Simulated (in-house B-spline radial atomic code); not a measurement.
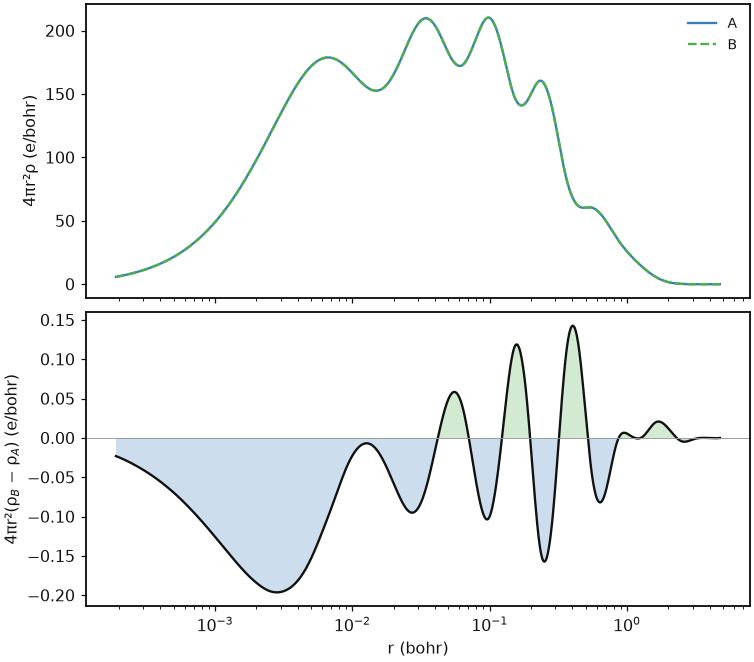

The dubnium ion Db⁷⁺ in [Rn] 5f12 (open shells shared over both j by 2j + 1) was computed by two methods: LDA (VWN5); PW91. Both runs are Dirac and spherical. Computed with an in-house B-spline radial code.

The plot shows both radial densities and the radial density of run B less that of run A; on the logarithmic r axis, areas aren't charges.

A is PW91 and B is LDA (VWN5).

### Where does the charge move between the methods?

B holds 0.038 electrons more than A where the difference is positive (most at r = 0.40 bohr) and as many fewer where it is negative (most at r = 0.0028 bohr), out of 98 electrons.

Of two timed runs behind this, the shorter needed 2.5 s of wall time and the longer 2.9 s, on one thread (processor not recorded).
